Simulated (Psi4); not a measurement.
# SiH3F (SMILES F[SiH3]): CAM-B3LYP/def2-SVP (ints tolerance 1e-08, sweep point 4)

Aim: the vertical singlet–triplet gap of SiH3F at CAM-B3LYP/def2-SVP (ints tolerance 1e-08, sweep point 4), from 2 runs. Input form: a Python script.

Program for the calculation: Psi4 1.11.

4 further runs of the same task are left out: 4 set aside as unsound or not needed.

## 1. The system as given

The species is SiH3F (5 atoms), meant as a singlet with charge 0. As SMILES, `F[SiH3]`. The coordinates come from a PBE0-D4/def2-TZVP relaxation.

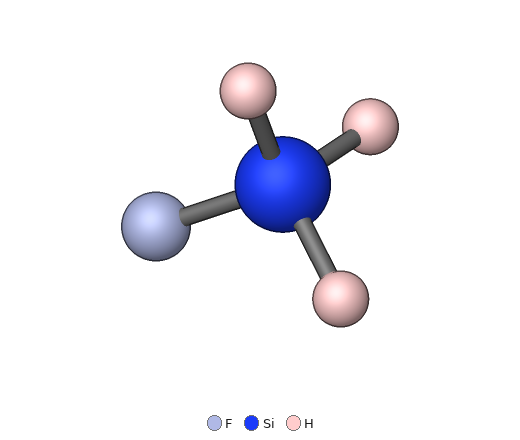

Viewed from a chosen angle; fluorine light blue, silicon blue, hydrogen pink.

## 2. The energy at CAM-B3LYP/def2-SVP (ints tolerance 1e-08, sweep point 4)

The input, calc.py:

```python
import psi4

psi4.set_memory(1600000000)
psi4.set_num_threads(1)
psi4.set_output_file('output.dat', False)

molecule = psi4.geometry("""
F     -1.274600     0.162800     0.858000
Si     0.043300    -0.019300    -0.030700
H     -0.367800    -0.192600    -1.443700
H      0.768600    -1.217900     0.451600
H      0.880500     1.193400     0.123400
units angstrom
symmetry c1
""")

options = {'basis': 'def2-SVP', 'puream': True, 'scf_type': 'direct', 'dft_radial_points': 99, 'dft_spherical_points': 590, 'ints_tolerance': 1e-08, 'maxiter': 60}
psi4.set_options(options)

energy_value, wavefunction = psi4.energy("cam-b3lyp", return_wfn=True)
print('E =', round(energy_value, 9))
```

On the command line:

```sh
$ python calc.py
```

output.dat:

```text
[...]
  Running in c1 symmetry.
[...]
  Nuclear repulsion =   63.042807224251995
[...]
  Multiplicity = 1
[...]
  Nalpha       = 13
  Nbeta        = 13
[...]
    Number of basis functions: 47
[...]
   @DF-RKS iter   1:  -390.94551181883782   -4.53255e-01   7.27338e-03 ADIIS/DIIS
[...]
   @RKS iter   9:  -390.98588125219698   -5.87625e-09   2.93012e-07 DIIS
[...]
    Orbital Energies [Eh]
    ---------------------
    Doubly Occupied:
       1A    -66.230144     2A    -24.745723     3A     -5.397953
       4A     -3.762645     5A     -3.758767     6A     -3.758767
       7A     -1.239641     8A     -0.638372     9A     -0.520714
      10A     -0.515105    11A     -0.515103    12A     -0.408162
      13A     -0.408149
[...]
  @RKS Final Energy:  -390.98588125219698
   => Energetics <=
    Nuclear Repulsion Energy =             63.0428072242519946
    One-Electron Energy =                -667.4133390619435886
    Two-Electron Energy =                 237.8247229585446973
    DFT Exchange-Correlation Energy =     -24.4400723730500395
    Empirical Dispersion Energy =           0.0000000000000000
    VV10 Nonlocal Energy =                  0.0000000000000000
    Total Energy =                       -390.9858812521969185
[...]
 Multipole Moments:
 ------------------------------------------------------------------------------------
     Multipole            Electronic (a.u.)      Nuclear  (a.u.)        Total (a.u.)
 ------------------------------------------------------------------------------------
 L = 1.  Multiply by 2.5417464519 to convert [e a0] to [Debye]
 Dipole X            :         -2.7965922            3.2256518            0.4290596
 Dipole Y            :          0.3865702           -0.4457978           -0.0592275
 Dipole Z            :          1.8860861           -2.1753133           -0.2892272
 Magnitude           :                                                    0.5208190
[...]
```

The script printed:

```text
E = -390.985881252
```

Run time: 11 s. Hardware: 1 thread of Intel Xeon Platinum 8488C (Sapphire Rapids), shared host; peak memory 0.58 GiB.

## 3. The triplet, same level

The input, fh3si.py:

```python
import psi4

psi4.set_memory('1600 MB')
psi4.set_num_threads(1)
psi4.core.set_output_file('fh3si.out', False)

geom = psi4.geometry("""
0 3
F     -1.274600     0.162800     0.858000
Si     0.043300    -0.019300    -0.030700
H     -0.367800    -0.192600    -1.443700
H      0.768600    -1.217900     0.451600
H      0.880500     1.193400     0.123400
symmetry c1
""")

options = {'reference': 'uks', 'puream': True, 'scf_type': 'direct', 'dft_radial_points': 99, 'dft_spherical_points': 590, 'ints_tolerance': 1e-08, 'maxiter': 150}
psi4.set_options(options)

e_tot = psi4.energy('cam-b3lyp/def2-SVP')
print(f'total energy {e_tot:.8f} hartree = {e_tot * 27.211386:.5f} eV')
for k, v in sorted(psi4.core.scalar_variables().items()):
    print(f'{k:45s} {v:18.10f}')
```

On the command line:

```sh
$ python fh3si.py
```

fh3si.out:

```text
[...]
  Running in c1 symmetry.
[...]
  Nuclear repulsion =   63.042807224251995
[...]
  Multiplicity = 3
[...]
  Nalpha       = 14
  Nbeta        = 12
[...]
    Number of basis functions: 47
[...]
   @DF-UKS iter   1:  -390.63085541585349   -1.38599e-01   7.57536e-03 ADIIS/DIIS
[...]
   @UKS iter  24:  -390.68630984806680   -8.00679e-09   3.99429e-07 DIIS
[...]
   @S^2 Observed:                2.006064234E+00
[...]
    Orbital Energies [Eh]
    ---------------------
    Alpha Occupied:
       1A    -66.241910     2A    -24.775678     3A     -5.407924
       4A     -3.774665     5A     -3.769783     6A     -3.767782
       7A     -1.266649     8A     -0.683010     9A     -0.572422
      10A     -0.548899    11A     -0.534979    12A     -0.479320
      13A     -0.429242    14A     -0.117119
    Alpha Virtual:
      15A      0.086891    16A      0.099607    17A      0.118705
      18A      0.213844    19A      0.311718    20A      0.340790
      21A      0.466952    22A      0.483114    23A      0.487632
      24A      0.528486    25A      0.537607    26A      0.580977
[...]
  @UKS Final Energy:  -390.68630984806680
   => Energetics <=
    Nuclear Repulsion Energy =             63.0428072242519946
    One-Electron Energy =                -666.7594722440794612
    Two-Electron Energy =                 237.3995670116265160
    DFT Exchange-Correlation Energy =     -24.3692118398658408
    Empirical Dispersion Energy =           0.0000000000000000
    VV10 Nonlocal Energy =                  0.0000000000000000
    Total Energy =                       -390.6863098480667986
[...]
 Multipole Moments:
 ------------------------------------------------------------------------------------
     Multipole            Electronic (a.u.)      Nuclear  (a.u.)        Total (a.u.)
 ------------------------------------------------------------------------------------
 L = 1.  Multiply by 2.5417464519 to convert [e a0] to [Debye]
 Dipole X            :         -3.1602544            3.2256518            0.0653974
 Dipole Y            :          0.3572126           -0.4457978           -0.0885851
 Dipole Z            :          1.5552246           -2.1753133           -0.6200887
 Magnitude           :                                                    0.6297889
[...]
```

Standard output:

```text
total energy -390.68630985 hartree = -10631.11598 eV
CURRENT ENERGY                                   -390.6863098481
CURRENT REFERENCE ENERGY                         -390.6863098481
DD SOLVATION ENERGY                                 0.0000000000
DFT FUNCTIONAL TOTAL ENERGY                      -390.6863098481
DFT TOTAL ENERGY                                 -390.6863098481
DFT VV10 ENERGY                                     0.0000000000
DFT XC ENERGY                                     -24.3692118399
GRID ELECTRONS ALPHA                               13.9999999725
GRID ELECTRONS BETA                                11.9999999013
GRID ELECTRONS TOTAL                               25.9999998738
NUCLEAR REPULSION ENERGY                           63.0428072243
ONE-ELECTRON ENERGY                              -666.7594722441
PCM POLARIZATION ENERGY                             0.0000000000
PE ENERGY                                           0.0000000000
SCF ITERATION ENERGY                             -390.6863098481
SCF ITERATIONS                                     24.0000000000
SCF TOTAL ENERGY                                 -390.6863098481
TWO-ELECTRON ENERGY                               237.3995670116
XC GRID RADIAL POINTS                              99.0000000000
XC GRID SPHERICAL POINTS                          590.0000000000
XC GRID TOTAL POINTS                           280117.0000000000
```

Run time: 23 s. Hardware: 1 thread of Intel Xeon Platinum 8488C (Sapphire Rapids), shared host; peak memory 0.58 GiB.

## 4. Summary of results

Level: CAM-B3LYP/def2-SVP (ints tolerance 1e-08, sweep point 4).

| quantity | value |
| --- | --- |
| singlet: total energy | -390.98588 Eh |
| singlet: dipole moment | 1.32 D |
| singlet: HOMO energy | -11.11 eV |
| singlet: LUMO energy | 1.55 eV |
| singlet: HOMO–LUMO gap | 12.66 eV |
| triplet: total energy | -390.68631 Eh |
| triplet: dipole moment | 1.60 D |
| triplet: HOMO energy (highest over α and β) | -3.19 eV |
| triplet: ⟨S²⟩ | 2.006 |
| vertical energy of the triplet above the singlet | 8.152 eV |

**Reading.** At this shape the triplet lies 8.15 eV (188 kcal/mol) above the singlet.
